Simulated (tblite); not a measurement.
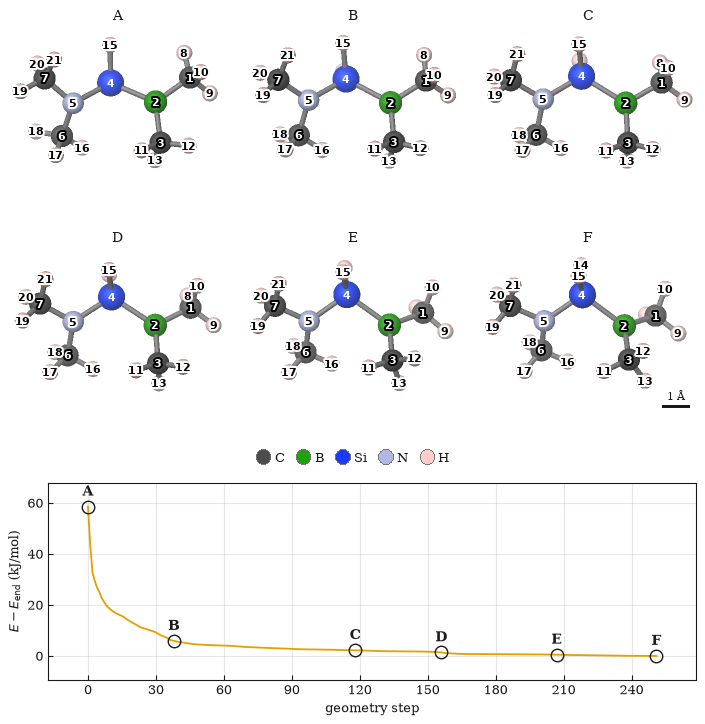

Frames of a relaxation of C4H14BNSi, marked on the history of the run. The picture is a ball-and-stick view, seen at a tilt.

Method: tblite, GFN2-xTB geometry optimisation, gas phase. 

Question: What happens along the run?

Answer: Over 251 geometry steps the energy falls by 58.6 kJ/mol. The atom that moves furthest after the best rigid fit is H8 (2.00 Å). By element the largest moves are H 2.00 Å, C 1.05 Å, Si 0.80 Å, N 0.19 Å, B 0.10 Å. Near-neighbour distances that change, for instance: B2–Si4 1.934 → 1.966 Å, C3–H11 1.119 → 1.088 Å, Si4–H14 1.460 → 1.491 Å, Si4–N5 1.763 → 1.733 Å. Among the angles between lasting bonds that change: B2–Si4–H15 105.9° → 115.3°, Si4–N5–C7 112.2° → 120.7°, B2–C1–H9 107.2° → 115.1°. Among other motions, groups turn about B2–C3 by about 80°, B2–Si4 by about 75°, C1–B2 by about 50°. From step 0 to 38: H20 moves most (0.59 Å), energy −52.7 kJ/mol. From step 38 to 118: H atoms move most (0.53 Å), energy −3.59 kJ/mol. From step 118 to 156: H8 moves most (0.61 Å), energy −0.87 kJ/mol. From step 156 to 207: H8 moves most (0.57 Å), energy −0.91 kJ/mol. From step 207 to 251: H13 moves most (0.51 Å), energy −0.48 kJ/mol.

```csv
step,"E − E(0), kJ/mol"
0,0.00
1,-14.99
2,-25.81
3,-29.12
4,-31.66
5,-33.53
6,-35.63
7,-37.24
8,-38.61
9,-39.56
10,-40.36
23,-47.20
35,-51.49
48,-54.01
61,-54.52
73,-55.16
86,-55.64
99,-56.01
111,-56.19
124,-56.49
137,-56.75
150,-56.87
162,-57.60
175,-57.85
188,-57.89
200,-57.97
213,-58.18
226,-58.39
238,-58.48
251,-58.56
```

Time and hardware: the GFN2-xTB geometry optimisation behind this (21 atoms in its input) took 3.2 s of wall time on one thread of Arm Neoverse N1, with a peak memory of 0.18 GiB. The host was shared with other jobs, which can slow a run.
